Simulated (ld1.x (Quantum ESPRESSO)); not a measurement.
# A TM potential for Bi, from input to tests

Do these settings give a usable potential? It is generated, then checked for transferability, scattering, ghosts and hardness.

The numbers are computed with ld1.x (Quantum ESPRESSO) 7.5 (PBE, scalar-relativistic, spin-unpolarised reference atom).

**1. The atom and the settings**

The settings as typed:

* element: bismuth (Bi, Z = 83)
* type: norm-conserving Troullier–Martins (Kleinman–Bylander form)
* frozen core: [Kr] 4d10 4f14
* valence charge: 23
* reference configuration: 5s2 5p6 5d10 6s2 6p3
* partial waves: 5s (bound): rc 1.45 bohr; 5p (bound): rc 0.90 bohr; 5d (bound): rc 1.70 bohr
* occupied shells without a wave: 6p, 6s
* local potential: the d channel
* core correction: Bessel-smoothed model core, default radius (core density twice the valence density)

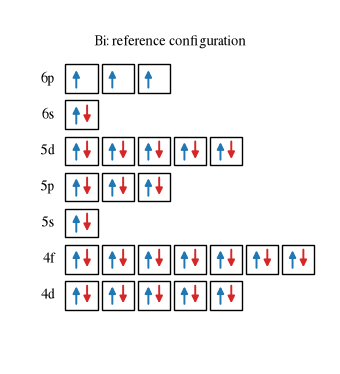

The outer shells as boxes. The arrows follow Hund's rule for the drawing; the calculation itself is spin-unpolarised.

The nodes and maxima of the atom's own shells, from an earlier all-electron run, set the scale for the radii.

All-electron outer shells of the reference configuration (PBE, scalar-relativistic, ld1.x):

```json
{"shell": "4d", "level (eV)": "-430.06", "outermost node (bohr)": "0.19", "outermost maximum (bohr)": "0.38"}
{"shell": "5s", "level (eV)": "-157.79", "outermost node (bohr)": "0.44", "outermost maximum (bohr)": "0.77"}
{"shell": "4f", "level (eV)": "-152.59", "outermost node (bohr)": "–", "outermost maximum (bohr)": "0.34"}
{"shell": "5p", "level (eV)": "-95.86", "outermost node (bohr)": "0.48", "outermost maximum (bohr)": "0.86"}
{"shell": "5d", "level (eV)": "-27.08", "outermost node (bohr)": "0.51", "outermost maximum (bohr)": "1.03"}
{"shell": "6s", "level (eV)": "-14.48", "outermost node (bohr)": "0.98", "outermost maximum (bohr)": "1.88"}
{"shell": "6p", "level (eV)": "-4.57", "outermost node (bohr)": "1.14", "outermost maximum (bohr)": "2.44"}
```

**2. Generating the potential**

File Bi.in:

```
 &input
   title='Bi', zed=83., rel=1, dft='PBE', iswitch=3,
   config='[Xe] 4f14 5d10 6s2 6p3',
   nld=3, rlderiv=1.85, eminld=-14.0, emaxld=5.0, deld=0.04
 /
 &inputp
   pseudotype=2, tm=.true., lloc=2,
   nlcc=.true., new_core_ps=.true.,
   file_pseudopw='Bi.UPF', file_wfcaegen='ae.wfc', file_wfcncgen='nc.wfc', file_beta='beta', file_chi='chi'
 /
3
5S  1  0   2.00   0.00  1.45  1.45  0.0
5P  2  1   6.00   0.00  0.90  0.90  0.0
5D  3  2  10.00   0.00  1.70  1.70  0.0
 &test
   configts(1)='5s2 5p6 5d10 6s2 6p3'
 /
```

Started as:

```sh
$ ld1.x < Bi.in > Bi.out
```

What the program wrote to Bi.out (without the banner and most projector matrices):

```text
     Program LD1 v.7.5
     --------------------------- All-electron run ----------------------------

     Bi
     scalar relativistic calculation

     atomic number is 83.00
     dft =PBE   lsd =0 sic =0 latt =0  beta=0.20 tr2=1.0E-14
     Exchange-correlation= PBE
                           (   1   4   3   4   0   0   0)
     mesh =1283 r(mesh) = 100.09897 a.u. xmin = -7.00 dx = 0.01250
     1 Ry =  13.60569312 eV, c = 137.03599908

     n l     nl                  e(Ry)          e(Ha)          e(eV)
     1 0     1S 1( 2.00)     -6665.5073     -3332.7537    -90688.8472
     2 0     2S 1( 2.00)     -1197.5885      -598.7943    -16294.0217
     2 1     2P 1( 6.00)     -1024.1629      -512.0815    -13934.4465
     3 0     3S 1( 2.00)      -289.0843      -144.5421     -3933.1922
     3 1     3P 1( 6.00)      -239.5522      -119.7761     -3259.2741
     4 0     4S 1( 2.00)       -66.3549       -33.1775      -902.8047
     4 1     4P 1( 6.00)       -50.1307       -25.0653      -682.0624
     3 2     3D 1(10.00)      -189.8837       -94.9419     -2583.5000
     5 0     5S 1( 2.00)       -11.5973        -5.7987      -157.7897
     5 1     5P 1( 6.00)        -7.0454        -3.5227       -95.8579
     4 2     4D 1(10.00)       -31.6089       -15.8044      -430.0605
     4 3     4F 1(14.00)       -11.2154        -5.6077      -152.5933
     5 2     5D 1(10.00)        -1.9905        -0.9953       -27.0822
     6 0     6S 1( 2.00)        -1.0640        -0.5320       -14.4766
     6 1     6P 1( 3.00)        -0.3359        -0.1680        -4.5707

     final scf error:  3.7E-15 reached in  29 iterations

     Etot =  -43061.551493 Ry,  -21530.775746 Ha, -585882.255012 eV

     Ekin =   48864.622193 Ry,   24432.311096 Ha,  664837.054127 eV
     Encl = -107661.855134 Ry,  -53830.927567 Ha,-1464814.162009 eV
     Eh   =   16524.784288 Ry,    8262.392144 Ha,  224831.143949 eV
     Exc  =    -789.102840 Ry,    -394.551420 Ha,  -10736.291080 eV

     normalization and overlap integrals

     s(1S/1S) =  1.000000  <r> =   0.0158  <r2> =    0.0003  r(max) =   0.0096
     s(2S/2S) =  1.000000  <r> =   0.0665  <r2> =    0.0052  r(max) =   0.0561
     s(2P/2P) =  1.000000  <r> =   0.0605  <r2> =    0.0045  r(max) =   0.0471
     s(3S/3S) =  1.000000  <r> =   0.1716  <r2> =    0.0337  r(max) =   0.1582
     s(3P/3P) =  1.000000  <r> =   0.1737  <r2> =    0.0350  r(max) =   0.1582
     s(4S/4S) =  1.000000  <r> =   0.3770  <r2> =    0.1603  r(max) =   0.3565
     s(4P/4P) =  1.000000  <r> =   0.4026  <r2> =    0.1841  r(max) =   0.3748
     s(3D/3D) =  1.000000  <r> =   0.1575  <r2> =    0.0290  r(max) =   0.1295
     s(5S/5S) =  1.000000  <r> =   0.8309  <r2> =    0.7730  r(max) =   0.7739
     s(5P/5P) =  1.000000  <r> =   0.9481  <r2> =    1.0130  r(max) =   0.8553
     s(4D/4D) =  1.000000  <r> =   0.4225  <r2> =    0.2059  r(max) =   0.3795
     s(4F/4F) =  1.000000  <r> =   0.4410  <r2> =    0.2322  r(max) =   0.3434
     s(5D/5D) =  1.000000  <r> =   1.2346  <r2> =    1.7660  r(max) =   1.0316
     s(6S/6S) =  1.000000  <r> =   2.1725  <r2> =    5.3476  r(max) =   1.8798
     s(6P/6P) =  1.000000  <r> =   3.0603  <r2> =   10.8777  r(max) =   2.4441

     ------------------------ End of All-electron run ------------------------

     --------------------- Generating NC pseudopotential ---------------------

      Generating local pot.: lloc=2, matching radius rcloc =   1.7000

      Computing core charge for nlcc:

       r > 0.67 : true rho core
      Core charge pseudized with two Bessel functions
      Integrated core pseudo-charge :  38.51

      Wfc   5S  rcut= 1.464  Using Troullier-Martins method

      Wfc   5P  rcut= 0.910  Using Troullier-Martins method

     ------------------- End of pseudopotential generation -------------------

     [... the all-electron block is printed once more ...]


     Computing logarithmic derivative in   1.84491

       Warning: n=1, l=0 expected 0 nodes, found 1
       Setting wfc to zero for this iteration
       (This warning will only be printed once per wavefunction)

     Computing logarithmic derivative in   1.84491
     Computing the partial wave expansion
     R is outside the sphere for l=    0 j= 0.00
     R is outside the sphere for l=    1 j= 0.00
       no projector for channel:   2

     ---------------------- Testing the pseudopotential ----------------------

     Bi
     scalar relativistic calculation

     atomic number is 83.00   valence charge is 23.00
     dft =PBE   lsd =0 sic =0 latt =0  beta=0.20 tr2=1.0E-14
     mesh =1283 r(mesh) = 100.09897 xmin = -7.00 dx = 0.01250

     n l     nl             e AE (Ry)        e PS (Ry)    De AE-PS (Ry)
     1 0     5S   1( 2.00)      -11.59733      -11.59732       -0.00001
     2 1     5P   1( 6.00)       -7.04542       -7.04560        0.00018
     3 2     5D   1(10.00)       -1.99050       -1.99051        0.00001
     2 0     6S   1( 2.00)       -1.06401       -1.04192       -0.02209  !
     3 1     6P   1( 3.00)       -0.33594       -0.32251       -0.01343  !

     eps = 6.3E-15  iter = 18

     Etot =  -43061.551493 Ry,  -21530.775746 Ha, -585882.255012 eV
     Etotps =  -608.412457 Ry,    -304.206229 Ha,   -8277.873183 eV

     Ekin =     129.155658 Ry,      64.577829 Ha,    1757.252254 eV
     Encl =    -871.369705 Ry,    -435.684853 Ha,  -11855.588805 eV
     Ehrt =     351.195997 Ry,     175.597999 Ha,    4778.264966 eV
     Ecxc =    -220.923173 Ry,    -110.461587 Ha,   -3005.812900 eV
     (Ecc =    -176.377076 Ry,     -88.188538 Ha,   -2399.732370 eV)
     Epseu=       3.528766 Ry,       1.764383 Ha,      48.011301 eV

     ---------------------- End of pseudopotential test ----------------------
```

It took 2.4 s on 1 thread of Neoverse-V2, shared host. This counts the later configuration tests of the new file too.

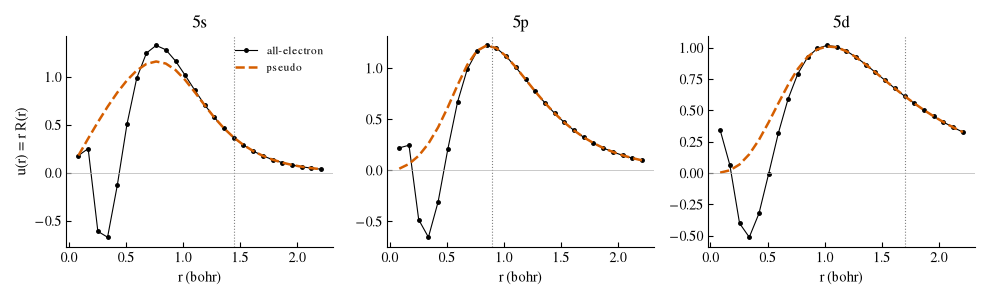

All-electron and pseudo partial waves (5s, 5p, 5d), with the matching radii dotted. The curves join 26 sampled radii, too few to resolve the innermost nodes.

[end of part 1 of 2]
